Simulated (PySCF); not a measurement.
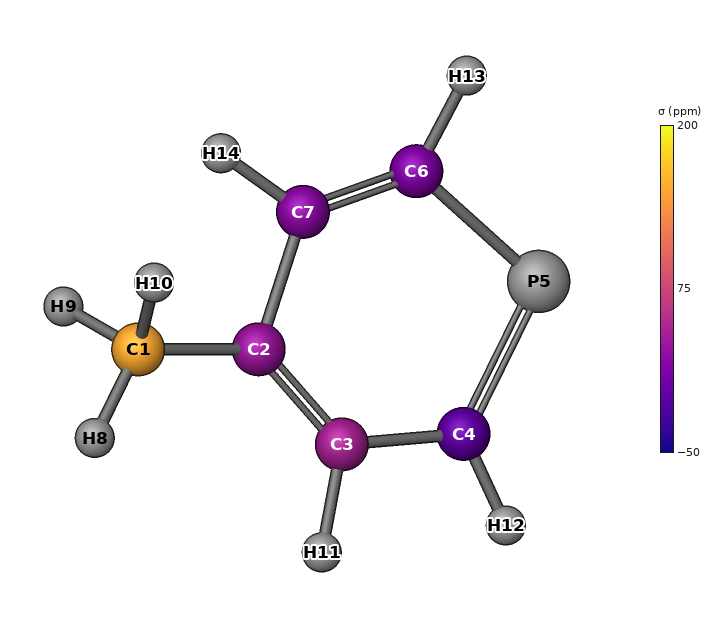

Atoms are coloured by their isotropic NMR shieldings (C only, the others grey). Geometry: a frame of a GFN2-xTB molecular-dynamics simulation, not a minimum. Method: GIAO PBE0/pcSseg-1 NMR shielding, non-relativistic, gas phase (PySCF 2.14.0).

Give the isotropic NMR shieldings of the C atoms atom by atom.

```tsv
atom	σ (ppm)
C1	153.9
C2	33.3
C3	44.3
C4	−4.9
C6	16.4
C7	22.9
```

Timing: the PBE0/pcSseg-1 NMR shielding run behind this (14 atoms in its input) took 62 s of wall time on one thread (processor not recorded).
